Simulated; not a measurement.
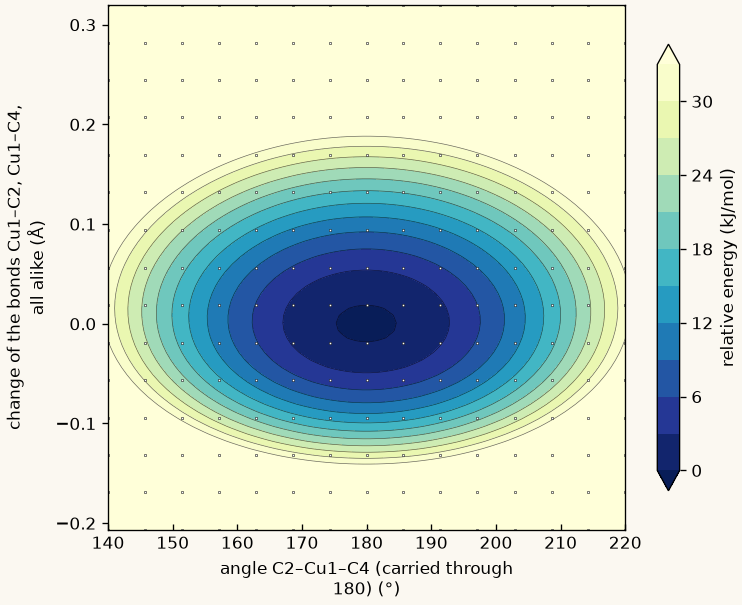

Cu(CO)Me (C₂H₃CuO). The first coordinate is: angle C2–Cu1–C4 (carried through 180); the second: change of the bonds Cu1–C2, Cu1–C4, all alike. Nothing is relaxed (all other coordinates rigid). The scan uses a 15 × 15 grid. Points are written as (first, second). All energies are given in kJ/mol relative to the lowest grid point. These are results of RKS PBE0-D4/def2-SVP, not measurements.

The picture shows filled contours, dots at the grid points, one colour for all values above the top of the scale. Between grid points the surface is interpolated.

**Estimate the position of the minimum and the force constants in these coordinates.**

The interpolated minimum is at the first coordinate ≈ 180.0°, the second coordinate ≈ 0.000 Å. The curvatures there are about 1.4 eV/rad² and 27 eV/Å², with a cross term of about 0 eV/(rad·Å). Round the minimum the two coordinates are nearly uncoupled. (1 eV is 96.5 kJ/mol.)

Cost: the run behind this (7 atoms in its input) needed 25 min (wall time) on one thread of Arm Neoverse N1. The command was `dft run input.yaml --threads 1 --pin off --max-ram 2560MiB --backend cpu --events-out ev --progress --plain --runs-dir out`. The host was shared, so the time is rough. The program was a development build.
